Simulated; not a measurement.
```xyz
7
charge 0, multiplicity 1
F    -0.1064   -2.0039    1.3978
C    -0.3165   -1.1400    0.4298
C    -0.3227    1.0356   -1.2617
Si    0.4139    0.4642    0.2324
H    -1.0304   -1.5044   -0.3081
H     1.3734    0.8491    1.3051
H    -0.0426    2.0312   -1.6319
```

Work out the structure from the coordinates.

It has 7 atoms: 2 carbon, 3 hydrogen, 1 fluorine and 1 silicon (C2H3FSi). This geometry has Cs symmetry. All atoms lie on one plane. Coordination: 1 C trigonal planar; 1 C bent; 1 Si trigonal planar.

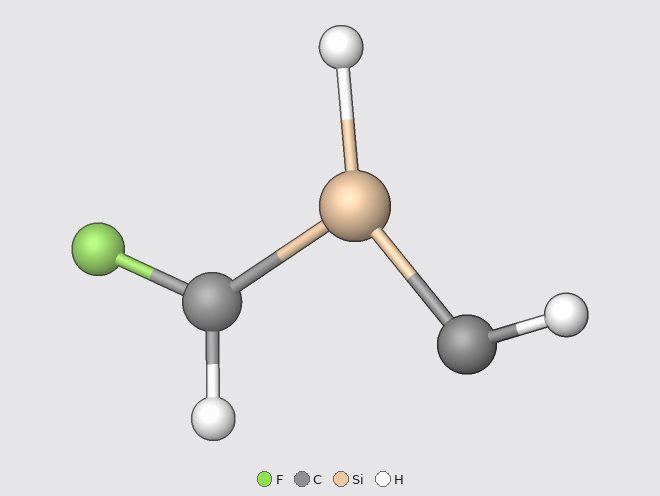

(Drawn from a calculation with the program.)

A run of the B3LYP-D4/def2-TZVPP calculation behind this (7 atoms in its input) needed 2.2 s (wall time) on 2 threads of Arm Neoverse V2. The host was shared with other jobs. The program was a development build.
